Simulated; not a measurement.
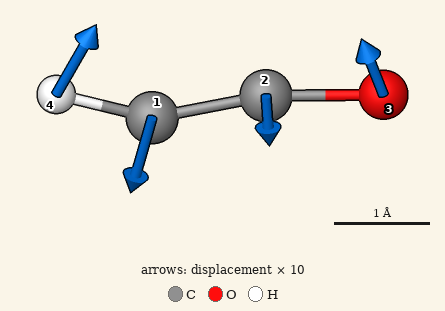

A relaxation of C$_{2}$HO (charge −1). The starting structure is drawn; blue arrows show the displacements, magnified 10 times. The two geometries are superimposed by the best rigid fit.

The picture is a ball-and-stick view, seen at a tilt.

Method: RKS PBE0-D4/def2-TZVPD.

The input:
```yaml
crystal:
  periodic: [false, false, false]
  atoms:
    - {symbol: C, position_ang: [-0.541360, 0.379200, -0.180350]}
    - {symbol: C, position_ang: [0.359030, -0.346730, 0.218580]}
    - {symbol: O, position_ang: [1.090910, -1.159740, 0.797050]}
    - {symbol: H, position_ang: [-0.908580, 1.127280, -0.835280]}
basis:
  gaussian: {orbitals: def2-TZVPD}
total_charge: -1
hamiltonian: {xc: pbe0, dispersion: d4}
relax: {f_tol: 0.005, max_steps: 200}
```

Run as
```bash
dft run in.yaml --threads 2 --pin off --events-out ev --progress --plain --max-ram 4352MiB
```

Q: Describe the change and its energy.

A: After 8 geometry steps the energy has fallen by 0.081 eV. Largest force component: 2.3 eV/Å at the start, 0.0027 eV/Å at the end. The largest moves after the best rigid fit, 0.099 Å, are those of C1 and H4. Largest moves by element: C 0.099 Å, H 0.098 Å, O 0.075 Å. Some distances before and after: C1–C2 1.223 → 1.256 Å, C2–O3 1.237 → 1.216 Å, C1–H4 1.060 → 1.070 Å. Bond angles that change, for instance: C2–C1–H4 151.1° → 139.3°, C1–C2–O3 167.8° → 172.9°.

The PBE0-D4/def2-TZVPD relaxation behind this (4 atoms in its input) took 11 s (wall time) on 2 threads of Arm Neoverse V2. The host was shared, and the program was a development build.
